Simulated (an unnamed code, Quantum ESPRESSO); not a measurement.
**TiCd in the Bh ordering: electron–phonon coupling with Quantum ESPRESSO**

What λ does ph.x give for TiCd in the Bh ordering, and how does it hang on the broadening? The first relaxation steps of the session are not shown, so no cell shown is the starting entry, unless a step says so.

Method: DFT PBE, scalar-relativistic, plane waves, PAW, in the first sound run; inputs show where later runs differ, in the unnamed code and Quantum ESPRESSO 7.5.

The structure was built from a prototype and need not be the compound's stable phase.

## Step 1: The cell after earlier relaxation steps

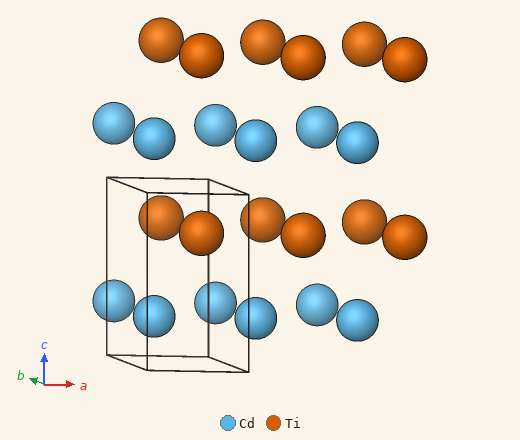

The cell as given, slightly off an axis (cadmium blue, titanium orange). 3×2×2 cells are drawn.

## Step 2: Relaxing tightly for phonons

Residual forces and stress shift phonon frequencies, so the cell is relaxed again, with tight thresholds and the mesh and smearing of this input. Earlier relaxation steps are not shown.

input.yaml reads:

```yaml
crystal:
  lattice:
    - [2.9247385903, 0.0, 0.0]
    - [-1.4623692952, 2.5328979186, 0.0]
    - [0.0, 0.0, 5.1452631711]
  atoms:
    - { symbol: Cd, position: [0.3333333333, 0.6666666667, 0.25] }
    - { symbol: Ti, position: [0.6666666667, 0.3333333333, 0.75] }
kpoints:
  mp_grid: { grid: [12, 12, 6] }
hamiltonian:
  xc: pbe
scf:
  occupations: { method: methfessel_paxton, width: 0.2 }
output:
  forces: true
  stress: true
  eigenvalues: true
relax:
  adjacent_minimum: "off"
  f_tol: 0.001
  max_steps: 60
  cell: { stress_tol: 0.01 }
```

Command:

```sh
$ dft run input.yaml --threads 4 --pin off --max-ram 8192MiB --backend cpu --events-out ev --progress --plain --runs-dir out
```

Numbers of over 12 decimals in the logs are rounded to 6 here.

What it wrote:

```text
[the first part of the log is left out]
  E_hartree    = 1797.719148
  E_xc         = -274.918905
  E_vxc        = -344.600056  (∫ρ·V_xc dr)
  E_paw        = -5128.639162  (= ΣΔE_a)
  E_vpaw       = -707.342191  (= ΣTr[D̂ρ^β])
  E_aug_tail   = 0.000129  (compensation charges beyond the density's cutoff)
  E_ewald      = -4063.123039
  E_smearing   = 0.003176  (= −TS)
  E_closure    = 0.000000  (closes the sum)
  Σ components = -10753.862287   (vs F -10753.862287, Δ=0.00e0)
--- Forces (eV/Å), atoms counted from 1 ---
  atom   1  Cd    -0.00000000     0.00000000     0.00000000
  atom   2  Ti     0.00000000    -0.00000000     0.00000000
  max |Σ_I F_I| component: 6.48e-17 eV/Å
--- Stress (GPa, compression-positive) ---
       -0.000157       0.000000       0.000000
       -0.000000      -0.000157      -0.000000
        0.000000      -0.000000      -0.003513
  P = ⅓ Tr σ = -0.0013 GPa (-0.013 kbar)
--- Band table (eV; the first three rows and the last of 76) ---
  k-point 0: bands = ["-88.4533", "-49.4892", "-49.4892", "-49.4405", "-42.4467", "-18.8125", "-18.3899", "-18.3899", "4.7857", "5.3593", "5.3593", "6.1149", "6.1149", "6.4029", "12.2376", "12.7162", "15.4101", "15.4101", "16.7970", "16.7970"]
  k-point 1: bands = ["-88.4533", "-49.4892", "-49.4892", "-49.4405", "-42.4467", "-18.8130", "-18.3899", "-18.3899", "4.7882", "5.3586", "5.3586", "6.1150", "6.1150", "6.5725", "11.2185", "13.2954", "15.4177", "15.4177", "16.7945", "16.7945"]
  k-point 2: bands = ["-88.4533", "-49.4892", "-49.4892", "-49.4405", "-42.4466", "-18.8142", "-18.3899", "-18.3899", "4.7932", "5.3571", "5.3571", "6.1150", "6.1150", "7.0198", "9.9886", "13.6028", "15.4332", "15.4332", "16.7891", "16.7891"]
  k-point 75: bands = ["-88.4471", "-49.5364", "-49.5362", "-49.4322", "-42.3617", "-18.7302", "-18.7240", "-18.7233", "5.4098", "5.4603", "5.5304", "5.5635", "5.9055", "13.6112", "13.7851", "13.9384", "14.4069", "15.9290", "16.2032", "18.3942"]
--- Relaxed structure (3 steps of the walk, 3 accepted, 1 SCFs on fresh bases) ---
  F+E_penalty+E_count = -10753.86228692 eV   max|allowed force component| = 6.014e-17 eV/Å   (the final SCF, on the basis selected at the relaxed cell)
  cell:  # Å, volume = 38.0853 Å³
    - [2.922896, 2.8849300492003722e-11, 0]
    - [-1.461448, 2.531302, 0]
    - [0, 0, 5.147546]
  atoms:
    - { symbol: Cd, position: [0.333333, 0.666667, 0.25] }
    - { symbol: Ti, position: [0.666667, 0.333333, 0.75] }
```

The job ended after 6.7 s (4 threads of Arm Neoverse V1, shared host; peak memory 0.41 GiB).

Little changed from the start: no atom moved by 0.005 Å and no cell edge by 0.1 %.

Numbers from this step:

```
pressure          : -0.001275 GPa
volume per atom   : 19.04 Å³
metallic on mesh  : yes
gap on the k-mesh : 0 eV
```

The largest force is now zero by symmetry and the largest stress component 0.0035 GPa.

## Step 3: Ground state with pw.x

ph.x needs a tightly converged ground state on the same k mesh; the cell is that of the step before.

This step: DFT PBE, scalar-relativistic, plane waves, GBRV ultrasoft pseudopotentials (Quantum ESPRESSO 7.5).

pw.in reads:

```
&CONTROL
  calculation = 'scf'
  prefix      = 'x'
  outdir      = './tmp'
  pseudo_dir  = './pseudo'
  tprnfor     = .true.
  tstress     = .true.
/
&SYSTEM
  ibrav       = 4
  celldm(1)   = 5.52347273
  celldm(3)   = 1.76111167
  nat         = 2
  ntyp        = 2
  ecutwfc     = 45.0
  ecutrho     = 360.0
  occupations = 'smearing'
  smearing    = 'mp'
  degauss     = 0.01469973
  nbnd        = 22
/
&ELECTRONS
  conv_thr    = 1.0d-11
  mixing_beta = 0.5
/
ATOMIC_SPECIES
 Cd    112.4140  Cd.upf
 Ti     47.8670  Ti.upf
ATOMIC_POSITIONS crystal
 Cd     0.333333333   0.666666667   0.250000000
 Ti     0.666666667   0.333333333   0.750000000
K_POINTS automatic
 8 8 4 0 0 0
```

Command:

```sh
$ OMP_NUM_THREADS=1 mpirun -n 4 pw.x -nk 4 -in pw.in > pw.x.log
```

What it wrote:

```text
Program PWSCF v.7.5

     This program is part of the open-source Quantum ESPRESSO suite
     for quantum simulation of materials; please cite
         "P. Giannozzi et al., J. Phys.:Condens. Matter 21 395502 (2009);
         "P. Giannozzi et al., J. Phys.:Condens. Matter 29 465901 (2017);
         "P. Giannozzi et al., J. Chem. Phys. 152 154105 (2020);
     in publications or presentations arising from this work. More details at

     G-vector sticks info
     --------------------
     sticks:   dense  smooth     PW     G-vecs:    dense   smooth      PW
     Sum         757     379    121                29663    10499    1835

     Using Slab Decomposition

     bravais-lattice index     =            4
     lattice parameter (alat)  =       5.5235  a.u.
     unit-cell volume          =     257.0125 (a.u.)^3
     number of atoms/cell      =            2
     number of atomic types    =            2
     number of electrons       =        24.00
     number of Kohn-Sham states=           22
     kinetic-energy cutoff     =      45.0000  Ry
     charge density cutoff     =     360.0000  Ry
     scf convergence threshold =      1.0E-11
     mixing beta               =       0.5000
     number of iterations used =            8  plain     mixing
     Exchange-correlation=  SLA  PW   PBX  PBC
                           (   1   4   3   4   0   0   0)

     celldm(1)=   5.523473  celldm(2)=   0.000000  celldm(3)=   1.761112
     celldm(4)=   0.000000  celldm(5)=   0.000000  celldm(6)=   0.000000

     crystal axes: (cart. coord. in units of alat)
               a(1) = (   1.000000   0.000000   0.000000 )
               a(2) = (  -0.500000   0.866025   0.000000 )
               a(3) = (   0.000000   0.000000   1.761112 )

     reciprocal axes: (cart. coord. in units 2 pi/alat)
               b(1) = (  1.000000  0.577350 -0.000000 )
               b(2) = (  0.000000  1.154701  0.000000 )
               b(3) = (  0.000000 -0.000000  0.567823 )

     PseudoPot. # 1 for Cd read from file:
     ./pseudo/Cd.upf
     Pseudo is Ultrasoft + core correction, Zval = 12.0
     Using radial grid of  889 points,  6 beta functions with:
                l(1) =   0
                l(2) =   0
                l(3) =   1
                l(4) =   1
                l(5) =   2
                l(6) =   2
     Q(r) pseudized with  6 coefficients,  rinner =    1.000   1.000   1.000
                                                       1.000   1.000

     PseudoPot. # 2 for Ti read from file:
     ./pseudo/Ti.upf
     Pseudo is Ultrasoft + core correction, Zval = 12.0
     Using radial grid of  851 points,  6 beta functions with:
                l(1) =   0
                l(2) =   0
                l(3) =   1
                l(4) =   1
                l(5) =   2
                l(6) =   2
     Q(r) pseudized with  6 coefficients,  rinner =    1.000   1.000   1.000
                                                       1.000   1.000

     atomic species   valence    mass     pseudopotential
     Cd               12.00   112.41400     Cd( 1.00)
     Ti               12.00    47.86700     Ti( 1.00)

     12 Sym. Ops. (no inversion) found ( 6 have fractional translation)

   Cartesian axes

     site n.     atom                  positions (alat units)
         1        Cd     tau(   1) = (  -0.0000000   0.5773503   0.4402779  )
         2        Ti     tau(   2) = (   0.5000000   0.2886751   1.3208338  )

     number of k points=    30  Methfessel-Paxton smearing, width (Ry)=  0.0147
                       cart. coord. in units 2pi/alat
        k(    1) = (   0.0000000   0.0000000   0.0000000), wk =   0.0078125
        k(    2) = (   0.0000000   0.0000000   0.1419558), wk =   0.0156250
        k(    3) = (   0.0000000   0.0000000  -0.2839116), wk =   0.0078125
        k(    4) = (   0.0000000   0.1443376   0.0000000), wk =   0.0468750
        k(    5) = (   0.0000000   0.1443376   0.1419558), wk =   0.0937500
        k(    6) = (   0.0000000   0.1443376  -0.2839116), wk =   0.0468750
        k(    7) = (   0.0000000   0.2886751   0.0000000), wk =   0.0468750
        k(    8) = (   0.0000000   0.2886751   0.1419558), wk =   0.0937500
        k(    9) = (   0.0000000   0.2886751  -0.2839116), wk =   0.0468750
        k(   10) = (   0.0000000   0.4330127   0.0000000), wk =   0.0468750
        k(   11) = (   0.0000000   0.4330127   0.1419558), wk =   0.0937500
        k(   12) = (   0.0000000   0.4330127  -0.2839116), wk =   0.0468750
        k(   13) = (   0.0000000  -0.5773503   0.0000000), wk =   0.0234375
        k(   14) = (   0.0000000  -0.5773503   0.1419558), wk =   0.0468750
        k(   15) = (   0.0000000  -0.5773503  -0.2839116), wk =   0.0234375
        k(   16) = (   0.1250000   0.2165064   0.0000000), wk =   0.0468750
[...]
k(   23) = (   0.1250000   0.5051815   0.1419558), wk =   0.1875000
        k(   24) = (   0.1250000   0.5051815  -0.2839116), wk =   0.0937500
        k(   25) = (   0.2500000   0.4330127   0.0000000), wk =   0.0468750
        k(   26) = (   0.2500000   0.4330127   0.1419558), wk =   0.0937500
        k(   27) = (   0.2500000   0.4330127  -0.2839116), wk =   0.0468750
        k(   28) = (   0.2500000   0.5773503   0.0000000), wk =   0.0468750
        k(   29) = (   0.2500000   0.5773503   0.1419558), wk =   0.0937500
        k(   30) = (   0.2500000   0.5773503  -0.2839116), wk =   0.0468750

     Dense  grid:    29663 G-vectors     FFT dimensions: (  36,  36,  60)

     Smooth grid:    10499 G-vectors     FFT dimensions: (  24,  24,  48)

     Check: negative core charge=   -0.000007

     Initial potential from superposition of free atoms

     starting charge      22.4999, renormalised to      24.0000

     negative rho (up, down):  2.469E-02 0.000E+00
     Starting wfcs are   19 randomized atomic wfcs +    3 random wfcs

     Self-consistent Calculation

     iteration #  1     ecut=    45.00 Ry     beta= 0.50
     Davidson diagonalization with overlap
     ethr =  1.00E-02,  avg # of iterations =  5.7

     negative rho (up, down):  2.145E-02 0.000E+00

     total energy              =    -232.89541932 Ry
     estimated scf accuracy    <       2.26506127 Ry

     iteration #  2     ecut=    45.00 Ry     beta= 0.50
     Davidson diagonalization with overlap
     ethr =  9.44E-03,  avg # of iterations =  2.1

     negative rho (up, down):  2.306E-02 0.000E+00

     total energy              =    -233.24069873 Ry
     estimated scf accuracy    <       3.93755614 Ry

     iteration #  3     ecut=    45.00 Ry     beta= 0.50
[...]
iteration #  9     ecut=    45.00 Ry     beta= 0.50
     Davidson diagonalization with overlap
     ethr =  1.06E-09,  avg # of iterations =  3.6

     negative rho (up, down):  2.357E-02 0.000E+00

     total energy              =    -233.95596882 Ry
     estimated scf accuracy    <       0.00000007 Ry

     iteration # 10     ecut=    45.00 Ry     beta= 0.50
     Davidson diagonalization with overlap
     ethr =  2.84E-10,  avg # of iterations =  2.0

     negative rho (up, down):  2.357E-02 0.000E+00

     total energy              =    -233.95596883 Ry
     estimated scf accuracy    <          1.5E-09 Ry

     iteration # 11     ecut=    45.00 Ry     beta= 0.50
     Davidson diagonalization with overlap
     ethr =  6.39E-12,  avg # of iterations =  4.7

     negative rho (up, down):  2.357E-02 0.000E+00

     total energy              =    -233.95596883 Ry
     estimated scf accuracy    <          4.7E-11 Ry

     iteration # 12     ecut=    45.00 Ry     beta= 0.50
     Davidson diagonalization with overlap
     ethr =  1.96E-13,  avg # of iterations =  2.9

     negative rho (up, down):  2.357E-02 0.000E+00

     End of self-consistent calculation

          k = 0.0000 0.0000 0.0000 (  1299 PWs)   bands (ev):

   -44.1427 -20.4959 -20.0844 -20.0844   3.1137   3.6900   3.6900   4.4476
     4.4476   4.7044  10.5474  11.0131  13.7155  13.7155  15.1111  15.1111
    16.3033  27.0215  27.2305  29.0080  29.3304  29.3304

          k = 0.0000 0.0000 0.1420 (  1305 PWs)   bands (ev):

   -44.1426 -20.4969 -20.0844 -20.0844   3.1189   3.6886   3.6886   4.4476
     4.4476   5.0739   8.8744  11.7982  13.7310  13.7310  15.1059  15.1059
    17.7860  24.8778  27.4059  28.4088  29.3102  29.3102

          k = 0.0000 0.0000-0.2839 (  1292 PWs)   bands (ev):

   -44.1426 -20.4979 -20.0844 -20.0844   3.1240   3.6871   3.6871   4.4476
     4.4476   5.6705   7.6505  11.9859  13.7471  13.7471  15.1001  15.1001
    20.3613  22.0105  27.5295  27.6862  29.2990  29.2990

          k = 0.0000 0.1443 0.0000 (  1302 PWs)   bands (ev):

   -44.1317 -20.4852 -20.1563 -20.1008   3.2817   3.6384   3.8442   4.2766
     4.4177   5.0451  10.9172  11.2142  13.4358  14.0054  15.0432  15.2489
    16.3405  25.1299  27.2618  27.5784  27.5926  29.5387

          k = 0.0000 0.1443 0.1420 (  1298 PWs)   bands (ev):

   -44.1317 -20.4861 -20.1563 -20.1008   3.2862   3.6394   3.8428   4.2562
     4.4189   5.4019   9.2938  12.0622  13.4518  14.0206  14.8845  15.0255
    18.1007  25.1057  25.5320  27.5505  27.5772  28.2667

          k = 0.0000 0.1443-0.2839 (  1296 PWs)   bands (ev):

   -44.1316 -20.4869 -20.1563 -20.1008   3.2908   3.6401   3.8415   4.2433
     4.4202   5.9254   8.1868  12.2762  13.4693  14.0368  14.7476  15.0065
    20.9175  22.1655  25.5658  27.1376  27.8869  27.9642

          k = 0.0000 0.2887 0.0000 (  1312 PWs)   bands (ev):

   -44.1050 -20.4593 -20.3275 -20.1403   3.2315   3.8655   3.9129   4.2365
     4.3463   6.2116  11.5131  11.6876  13.0688  14.7788  14.8842  15.9126
    16.4879  20.8075  24.8107  26.0444  27.1253  28.3948

          k = 0.0000 0.2887 0.1420 (  1305 PWs)   bands (ev):

   -44.1050 -20.4598 -20.3274 -20.1403   3.2347   3.8615   3.8986   4.2354
     4.3504   6.4982  10.3175  12.3888  13.1427  14.6202  14.7773  14.8487
    18.8142  21.0977  24.9411  25.2672  26.0810  27.7474

          k = 0.0000 0.2887-0.2839 (  1302 PWs)   bands (ev):

[...]
21.0887  22.4286  22.5418  24.2721  25.9484  27.3829

          k = 0.0000 0.4330 0.0000 (  1316 PWs)   bands (ev):

[...]
17.2649  17.6319  23.0174  23.1316  24.1828  27.9427

          k = 0.0000 0.4330 0.1420 (  1315 PWs)   bands (ev):

[...]
17.4727  19.8808  22.1898  23.5762  25.2040  27.3589

          k = 0.0000 0.4330-0.2839 (  1308 PWs)   bands (ev):

[...]
17.5384  20.8843  23.5133  23.7724  24.4164  27.0102

          k = 0.0000-0.5774 0.0000 (  1312 PWs)   bands (ev):

[...]
18.1048  18.3658  21.5575  22.1272  22.3254  27.0412

          k = 0.0000-0.5774 0.1420 (  1306 PWs)   bands (ev):

[...]
16.9096  19.1613  22.6396  22.9299  23.2212  26.9824

          k = 0.0000-0.5774-0.2839 (  1324 PWs)   bands (ev):

[...]
16.1641  19.3888  23.8436  23.9280  24.4884  26.3368

          k = 0.1250 0.2165 0.0000 (  1304 PWs)   bands (ev):

[...]
16.4501  22.9960  23.2366  27.4058  28.2016  29.0039

          k = 0.1250 0.2165 0.1420 (  1303 PWs)   bands (ev):

[...]
k = 0.1250 0.2165-0.2839 (  1306 PWs)   bands (ev):

[...]
k = 0.1250 0.3608 0.0000 (  1311 PWs)   bands (ev):

[...]
k = 0.1250 0.3608 0.1420 (  1308 PWs)   bands (ev):

[...]
k = 0.1250 0.3608-0.2839 (  1316 PWs)   bands (ev):

[...]
k = 0.1250 0.5052 0.0000 (  1315 PWs)   bands (ev):

[...]
k = 0.1250 0.5052 0.1420 (  1315 PWs)   bands (ev):

[...]
k = 0.1250 0.5052-0.2839 (  1308 PWs)   bands (ev):

[...]
k = 0.2500 0.4330 0.0000 (  1316 PWs)   bands (ev):

[...]
k = 0.2500 0.4330 0.1420 (  1317 PWs)   bands (ev):

[...]
18.0789  18.4553  21.0278  22.2481  22.9384  26.3683

          k = 0.2500 0.4330-0.2839 (  1312 PWs)   bands (ev):

   -44.0671 -20.4731 -20.4227 -20.2896   3.4932   3.6121   3.9557   4.0510
     4.4376   9.8857  11.8271  12.4174  13.3539  13.8381  13.9573  16.7183
    18.4085  18.6366  21.3290  21.5618  24.5181  25.0181

          k = 0.2500 0.5774 0.0000 (  1320 PWs)   bands (ev):

   -44.0593 -20.4768 -20.4149 -20.3472   3.5393   3.6594   3.9289   4.1615
     4.2579  11.5551  11.9911  12.2378  12.7070  13.4632  15.3120  16.1391
    17.4187  20.1745  20.5549  21.8408  22.3779  23.7749

          k = 0.2500 0.5774 0.1420 (  1317 PWs)   bands (ev):

   -44.0593 -20.4767 -20.4149 -20.3472   3.5444   3.6475   3.9256   4.1686
     4.2569  11.6319  11.7558  12.4690  12.8454  13.3635  15.5244  15.9055
    17.5552  18.9320  19.8432  21.7909  23.8427  24.2899

          k = 0.2500 0.5774-0.2839 (  1310 PWs)   bands (ev):

   -44.0593 -20.4766 -20.4149 -20.3472   3.5524   3.6303   3.9266   4.1742
     4.2559  11.4436  12.0117  12.3798  12.8411  14.2161  14.2787  16.5086
    17.6954  18.2116  19.4738  21.0100  25.6244  26.3794

     the Fermi energy is    12.7137 ev

!    total energy              =    -233.95596883 Ry
     estimated scf accuracy    <          2.0E-12 Ry
     smearing contrib. (-TS)   =       0.00070841 Ry
     internal energy E=F+TS    =    -233.95667724 Ry

     The total energy is F=E-TS. E is the sum of the following terms:
     one-electron contribution =     -56.69751755 Ry
     hartree contribution      =      44.85965610 Ry
     xc contribution           =     -57.42565087 Ry
     ewald contribution        =    -164.69316491 Ry

     convergence has been achieved in  12 iterations

     negative rho (up, down):  2.357E-02 0.000E+00

     Forces acting on atoms (cartesian axes, Ry/au):

     atom    1 type  1   force =    -0.00000000   -0.00000000    0.00000000
     atom    2 type  2   force =     0.00000000    0.00000000    0.00000000

     Total force =     0.000000     Total SCF correction =     0.000000

     Computing stress (Cartesian axis) and pressure

     negative rho (up, down):  2.357E-02 0.000E+00
          total   stress  (Ry/bohr**3)                   (kbar)     P=       -0.84
  -0.00000832   0.00000000   0.00000000           -1.22        0.00        0.00
   0.00000000  -0.00000832   0.00000000            0.00       -1.22        0.00
   0.00000000   0.00000000  -0.00000043            0.00        0.00       -0.06

     Writing all to output data dir ./tmp/x.save/ :
     XML data file, charge density, pseudopotentials, collected wavefunctions

   JOB DONE.
```

Hardware: 4 MPI ranks.

Numbers from this step:

```
pressure : -0.08333 GPa
```

With these potentials, mesh and smearing the cell is at -0.083 GPa.

[end of part 1 of 4]

[Logs are printed without paths, hosts, clocks, repeated set-up lines and the standing remarks that a program may print on its own settings, such as how far it seeks lower states.]

[Hosts, paths, dates, database ids (printed as entryN), source tags and the programs' standing remarks are cut or masked in the printed files.]
